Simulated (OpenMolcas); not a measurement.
# BPH3F3 (SMILES [BH3-][P+](F)(F)F) at RPBE/ANO-L-VTZP (RICD fitting)

What is the vertical ionisation energy of BPH3F3 at RPBE/ANO-L-VTZP (RICD fitting)? 

The results are computed with OpenMolcas 26.06.

## Step 1: Starting point

BPH3F3: 8 atoms, total charge 0, spin state singlet. As SMILES, `[BH3-][P+](F)(F)F`. The coordinates come from a GFN2-xTB relaxation.

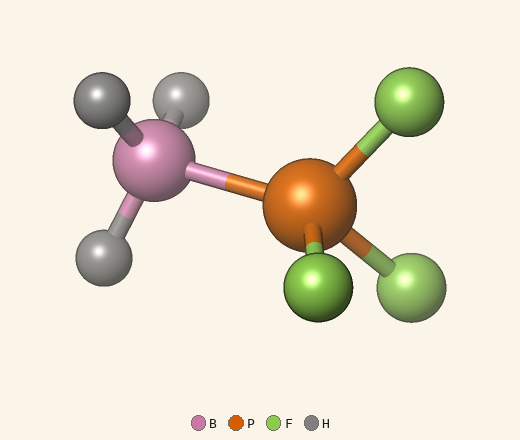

Viewed from a chosen angle; boron pink, phosphorus orange, fluorine green, hydrogen grey.

## Step 2: A single-point energy at RPBE/ANO-L-VTZP (RICD fitting)

coord.xyz

```xyz
8

B     -0.083970     1.003810     0.527130
P      0.054140    -0.646920    -0.340200
F      0.307070    -1.992980     0.458020
F     -1.130450    -1.236380    -1.213750
F      1.170780    -0.931760    -1.428850
H     -1.002970     0.881620     1.259750
H     -0.266410     1.783920    -0.341500
H      0.951810     1.138690     1.079400
```

job.inp

```
* BF3H3P Kohn-Sham DFT

&GATEWAY
  Coord=coord.xyz
  Basis=ANO-L-VTZP
  Group=NoSym
  RICD

&SEWARD
  GridInput
  Grid=UltraFine
  End of Grid

&SCF
  KSDFT=2
  1.0 GGA_X_RPBE
  1.0 GGA_C_PBE
  PrOrbitals=1 1
```

Run with:

```
$ export MOLCAS_MEM=1860
$ pymolcas job.inp > job.log
```

What it wrote:

```text
--- Start Module: gateway ---

                                              &GATEWAY

                       available to each process: 1.9 GB of memory, 1 thread

++    Symmetry information:
      ---------------------

                    Character Table for C1

                             E
                    a        1  x, y, xy, Rz, z, xz, Ry, yz, Rx, I
--

++    Basis set information:
      ----------------------

      Basis set label: B.ANO-L...4S3P2D1F.

      Electronic valence basis set:
      ------------------
      Associated Effective Charge   5.000000 au
      Associated Actual Charge      5.000000 au
      Nuclear Model: Point charge

      Shell  nPrim  nBasis  Cartesian Spherical Contaminant
         s      14       4        X
         p       9       3        X
         d       4       2                 X
         f       3       1                 X

      Basis set label: P.ANO-L...5S4P2D1F.

      Electronic valence basis set:
      ------------------
      Associated Effective Charge  15.000000 au
      Associated Actual Charge     15.000000 au
      Nuclear Model: Point charge

      Shell  nPrim  nBasis  Cartesian Spherical Contaminant
         s      17       5        X
         p      12       4        X
         d       5       2                 X
         f       4       1                 X

      Basis set label: F.ANO-L...4S3P2D1F.

      Electronic valence basis set:
      ------------------
      Associated Effective Charge   9.000000 au
      Associated Actual Charge      9.000000 au
      Nuclear Model: Point charge

      Shell  nPrim  nBasis  Cartesian Spherical Contaminant
         s      14       4        X
         p       9       3        X
         d       4       2                 X
         f       3       1                 X

      Basis set label: H.ANO-L...3S2P1D.

      Electronic valence basis set:
      ------------------
      Associated Effective Charge   1.000000 au
      Associated Actual Charge      1.000000 au
      Nuclear Model: Point charge

      Shell  nPrim  nBasis  Cartesian Spherical Contaminant
         s       8       3        X
         p       4       2        X
         d       3       1                 X
--

++    Molecular structure info:
      -------------------------

                    ************************************************
                    **** Cartesian Coordinates / bohr, angstrom ****
                    ************************************************

     Center  Label                x              y              z                     x              y              z
        1      B1              -0.158680       1.896926       0.996131             -0.083970       1.003810       0.527130
        2      P2               0.102310      -1.222502      -0.642885              0.054140      -0.646920      -0.340200
        3      F3               0.580278      -3.766186       0.865532              0.307070      -1.992980       0.458020
[... 4 lines of this table left out ...]
        8      H8               1.798660       2.151812       2.039770              0.951810       1.138690       1.079400

                    ***************************************
                    *    InterNuclear Distances / bohr    *
                    ***************************************

               1 B1            2 P2            3 F3            4 F4            5 F5            6 H6
    1 B1       0.000000
    2 P2       3.533457        0.000000
    3 F3       5.712614        2.995682        0.000000
    4 F4       5.714425        2.996158        4.405017        0.000000
    5 F5       5.715191        2.995784        4.404506        4.405422        0.000000
    6 H6       2.232936        4.634168        6.158971        6.158413        7.377706        0.000000
    7 H7       2.233057        4.633390        7.375523        6.161086        6.159105        3.741785
    8 H8       2.232786        4.632520        6.155160        7.376059        6.160052        3.741360

               7 H7            8 H8
    7 H7       0.000000
    8 H8       3.741151        0.000000

                    *******************************************
                    *    InterNuclear Distances / angstrom    *
                    *******************************************

               1 B1            2 P2            3 F3            4 F4            5 F5            6 H6
    1 B1       0.000000
    2 P2       1.869825        0.000000
    3 F3       3.022985        1.585246        0.000000
    4 F4       3.023944        1.585499        2.331035        0.000000
    5 F5       3.024349        1.585300        2.330764        2.331249        0.000000
    6 H6       1.181619        2.452296        3.259187        3.258892        3.904114        0.000000
    7 H7       1.181683        2.451884        3.902959        3.260306        3.259258        1.980068
    8 H8       1.181539        2.451424        3.257171        3.903242        3.259759        1.979842

               7 H7            8 H8
    7 H7       0.000000
    8 H8       1.979732        0.000000

[... 68 lines left out ...]
      Nuclear repulsion energy =  264.86216035
[... 68 lines left out ...]
++ Convergence information
                                   [...]      iterations: Energy and convergence statistics
[... 19 lines left out ...]
       Convergence after  15 Iterations
--

 *****************************************************************************************************************************
 *                                             SCF/KS-DFT Program, Final results                                             *
 *                                                       Final Results                                                       *
 *****************************************************************************************************************************

::    Total KS-DFT energy                            -667.7297663910
      One-electron energy                           -1509.9780433335
      Two-electron energy                             577.3861165951
      Nuclear repulsion energy                        264.8621603474
      Kinetic energy (interpolated)                   664.8219745226
      Virial theorem                                    1.0043737902
      Total spin, S(S+1)                                0.0000000000
      Total spin, S                                     0.0000000000
      Max non-diagonal density matrix element           0.0000003902
      Max non-diagonal Fock matrix element              0.0000000701

      All orbitals with orbital energies smaller than  E(LUMO)+0.5 are printed

++    Molecular orbitals:
      -------------------

      Title: RKS-DFT orbitals

      Molecular orbitals for symmetry species 1: a

          Orbital            1         2         3         4         5         6         7         8         9        10
          Energy          -76.5588  -24.3435  -24.3434  -24.3434   -6.5035   -6.4935   -4.7162   -4.7162   -4.7089   -1.2053
          Occ. No.          2.0000    2.0000    2.0000    2.0000    2.0000    2.0000    2.0000    2.0000    2.0000    2.0000

          Orbital           11        12        13        14        15        16        17        18        19        20
          Energy           -1.1515   -1.1515   -0.6532   -0.5396   -0.5260   -0.5260   -0.4578   -0.4513   -0.4513   -0.4099
          Occ. No.          2.0000    2.0000    2.0000    2.0000    2.0000    2.0000    2.0000    2.0000    2.0000    2.0000

          Orbital           21        22        23        24        25        26        27        28        29        30
          Energy           -0.4099   -0.3966   -0.3402   -0.3176   -0.3176   -0.0638   -0.0638   -0.0323    0.0105    0.0105
          Occ. No.          2.0000    2.0000    2.0000    2.0000    2.0000    0.0000    0.0000    0.0000    0.0000    0.0000

          Orbital           31        32        33        34        35        36        37        38        39        40
          Energy            0.0113    0.0207    0.0554    0.0555    0.0611    0.0778    0.0778    0.0913    0.0914    0.0966
          Occ. No.          0.0000    0.0000    0.0000    0.0000    0.0000    0.0000    0.0000    0.0000    0.0000    0.0000

          Orbital           41        42        43        44        45        46        47        48        49        50
          Energy            0.1582    0.1618    0.1618    0.1880    0.2102    0.2102    0.2218    0.2374    0.2374    0.2789
          Occ. No.          0.0000    0.0000    0.0000    0.0000    0.0000    0.0000    0.0000    0.0000    0.0000    0.0000

          Orbital           51        52        53        54        55        56        57        58        59        60
          Energy            0.2942    0.2943    0.3686    0.3797    0.3797    0.3912    0.3946    0.3947    0.4080    0.4331
          Occ. No.          0.0000    0.0000    0.0000    0.0000    0.0000    0.0000    0.0000    0.0000    0.0000    0.0000

          Orbital           61
          Energy            0.4332
          Occ. No.          0.0000

--

++    Molecular charges:
      ------------------

      Mulliken charges per centre and basis function type
      ---------------------------------------------------

                B1      P2      F3      F4      F5      H6      H7      H8
      1s       2.0442  2.0014  2.0039  2.0039  2.0039  0.4579  0.4579  0.4577
      2s       1.2974  1.9574  1.8601  1.8602  1.8601  0.0689  0.0689  0.0689
      2px      1.2732  2.0005  1.8726  1.6956  1.7099  0.0018  0.0059  0.0014
[... 33 lines of this table left out ...]
      N-E     -1.9272  1.1604 -0.2019 -0.2021 -0.2019  0.4575  0.4575  0.4576

      Total electronic charge=   50.000000

      Total            charge=   -0.000000
--

++    Static properties:
      ------------------

      LoProp Charges per center

                   B1       P2       F3       F4       F5       H6       H7       H8
      Nuclear      5.0000  15.0000   9.0000   9.0000   9.0000   1.0000   1.0000   1.0000
      Electronic  -5.6446 -13.2240  -9.4195  -9.4195  -9.4194  -0.9576  -0.9577  -0.9577

      Total       -0.6446   1.7760  -0.4195  -0.4195  -0.4194   0.0424   0.0423   0.0423
--

++    Natural Bond Order analysis
      ---------------------------
      Based on LoProp computed density
      -------------------------------------------------------------------------------------
      Atom A       Atom B       Bond Order
      -------------------------------------------------------------------------------------
      NBO located      0.937 non-bonded electrons on atom B1
      NBO located      0.937 non-bonded electrons on atom B1
      NBO located      0.965 non-bonded electrons on atom B1
      NBO located      0.998 non-bonded electrons on atom P2
      NBO located      0.998 non-bonded electrons on atom P2
      NBO located      0.999 non-bonded electrons on atom P2
      NBO located      0.998 non-bonded electrons on atom P2
      NBO located      0.996 non-bonded electrons on atom F3
      NBO located      0.983 non-bonded electrons on atom F3
      NBO located      0.998 non-bonded electrons on atom F4
      NBO located      0.993 non-bonded electrons on atom F5
      NBO located      0.993 non-bonded electrons on atom F5
      The remaining   15.480 electrons are to be considered as diffuse
--

++    Molecular properties:
      ---------------------

      Charge (e):
                      =   -0.0000
      Dipole Moment (debye):
      Origin of the operator (angstrom)=    0.0689   -0.8255   -0.4336
                   X=  4.3183E-02               Y= -4.9863E-01               Z= -2.6363E-01           Total=  5.6568E-01
      Quadrupole Moment (debye*angstrom):
      Origin of the operator (angstrom)=    0.0689   -0.8255   -0.4336
                  XX= -3.6411E+01              XY=  2.1794E-01              XZ=  1.1303E-01              YY= -3.9004E+01
                  YZ= -1.3705E+00              ZZ= -3.7112E+01
      In traceless form (debye*angstrom)
                  XX=  1.6467E+00              XY=  3.2691E-01              XZ=  1.6955E-01              YY= -2.2426E+00
                  YZ= -2.0558E+00              ZZ=  5.9597E-01
--

--- Stop Module: scf /rc=_RC_ALL_IS_WELL_ ---
--- Module scf spent 2 minutes 4 seconds ---

.##################.
.# Happy landing! #.
.##################.

    Timing: Wall=141.15 User=134.53 System=6.57
```

It took 2.4 min on 1 thread of Arm Neoverse V1, shared host; peak memory 0.47 GiB.

(Part 1 of 2 ends here.)
